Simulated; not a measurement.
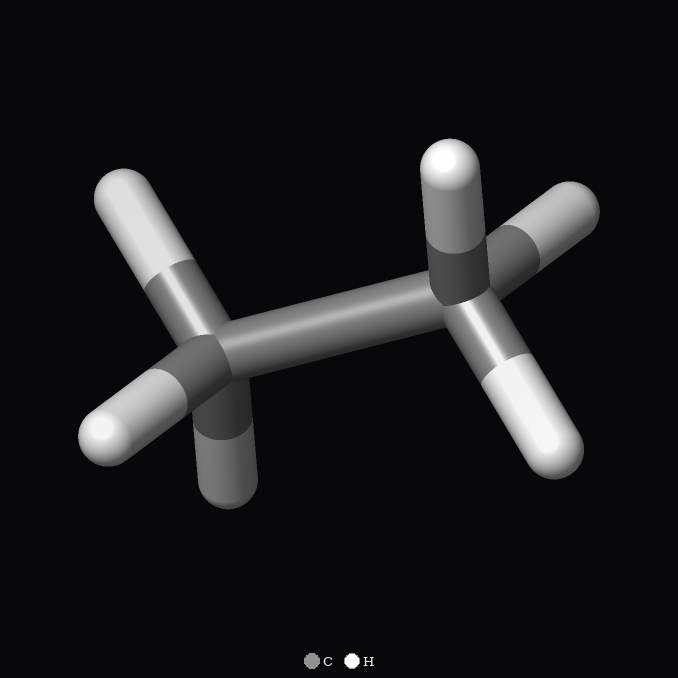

The computed structure is the end point of a PBE0-D4/def2-TZVP optimisation. No frequency run is at hand to confirm it as a minimum. Method: RKS PBE-D4/def2-TZVPP.

Question: What is the dispersion correction?

Answer: −7.1 kJ/mol.

The PBE-D4/def2-TZVPP run behind this (8 atoms in its input) took 1.1 s of wall time on 2 threads of Arm Neoverse V1. The host was shared, and the program was a development build.
